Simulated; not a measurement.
# The band structure of BiBr₃ bilayer

BiBr₃ bilayer, with a = 7.158 Å in the plane. These bands were computed with PBE (a plane-wave cutoff of 420 eV and 12 × 12 × 1 k-points). Zero is the top of the valence band.

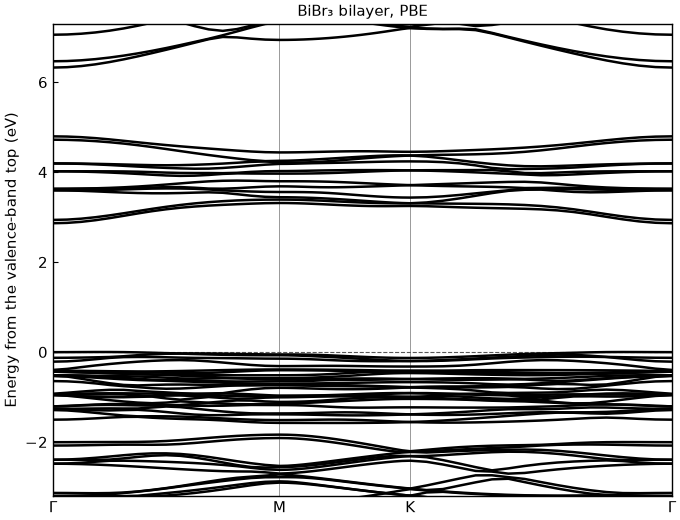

**Where on the path is the highest filled state?** Between Γ and K (about 19 % of the way from Γ).

**Where is the bottom of the conduction band?** At Γ.

**Is the gap on this path direct, and how large is it?** It is indirect, but only by 4 meV: 2.86 eV.

Gaps from PBE tend to fall short of measured ones, often by a third or more. Spin–orbit coupling is left out.

Measured cost: 4.3 min on 4 threads of Arm Neoverse V1, shared host (SCF, bands and DOS, PBE-D3(BJ), BiBr3, 16 atoms, k-mesh 12×12×1, cutoff 420 eV).
